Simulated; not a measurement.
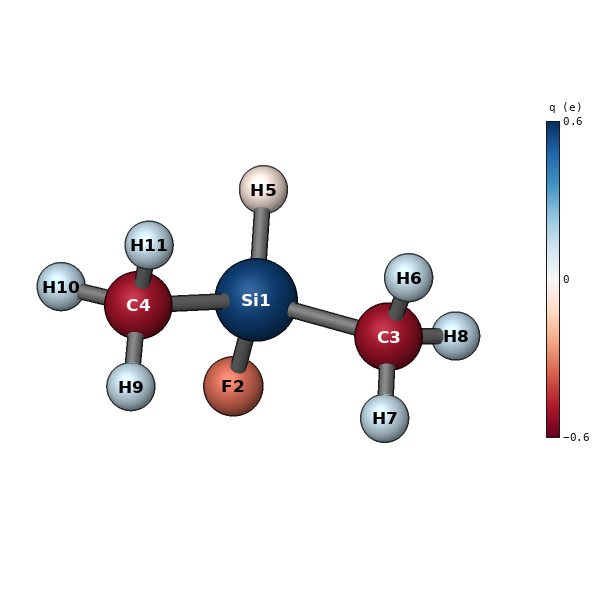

Atoms are coloured by their Mulliken charges. The geometry was computed by an optimisation with PBE0-D4/def2-TZVP. Method: RKS PBE0-D4/def2-TZVP.

**Which atom carries the highest charge (most positive or least negative)?**

Si1 (0.56 e).

**And the lowest?**

C3, C4 (−0.51 e).

Give the Mulliken charges atom by atom.

```json
{"atom": "Si1", "value (e)": "0.56"}
{"atom": "F2", "value (e)": "−0.33"}
{"atom": "C3", "value (e)": "−0.51"}
{"atom": "C4", "value (e)": "−0.51"}
{"atom": "H5", "value (e)": "−0.06"}
{"atom": "H6", "value (e)": "0.14"}
{"atom": "H7", "value (e)": "0.14"}
{"atom": "H8", "value (e)": "0.15"}
{"atom": "H9", "value (e)": "0.14"}
{"atom": "H10", "value (e)": "0.15"}
{"atom": "H11", "value (e)": "0.14"}
```

Mulliken values depend strongly on the basis set and can even reverse the polarity of a bond.

Run time: the PBE0-D4/def2-TZVP relaxation behind this (11 atoms in its input) took 17 s (wall time) on 4 threads of AMD EPYC. The host was shared with other jobs. The program was a development build.
